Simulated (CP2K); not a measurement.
# Core excitations of guanidine at the C K edge

Guanidine (CH₅N₃) as a free molecule: its C 1s excitations, computed by linear-response time-dependent DFT in CP2K (PBE with 45 % exact exchange, aug-cc-pVDZ basis) at a relaxed geometry; the core level is corrected by the GW2X method. Each line is drawn as a Gaussian of 0.6 eV full width. The dashed line marks the ionisation threshold.

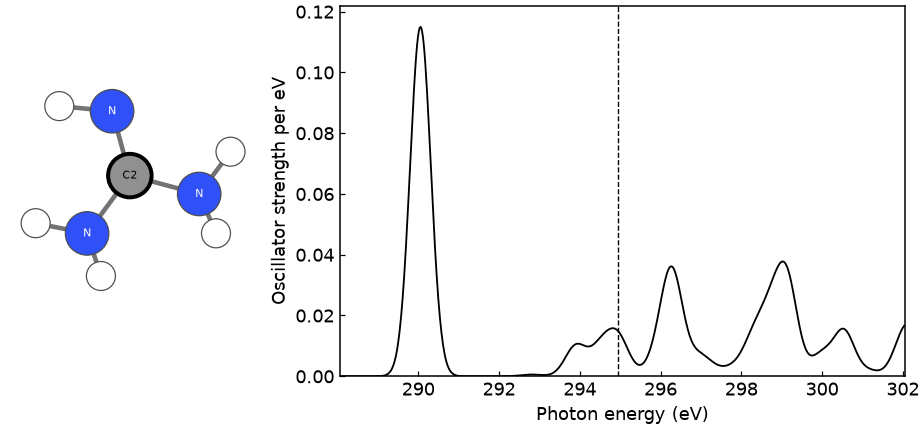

The first maximum lies at 290.1 eV, 4.9 eV below the threshold at 294.9 eV. Against measured spectra such C 1s lines come out up to 2.5 eV too high, by how much varies from molecule to molecule. Vibrations aren't included. Above the threshold the continuum is cut into single lines by the finite basis, so their positions mean little.

The run (CP2K, core-level spectrum, PBEh(45%), all-electron, CH5N3, 9 atoms, basis aug-cc-pVDZ) took 13 s on 2 threads of Arm Neoverse V2, shared host.
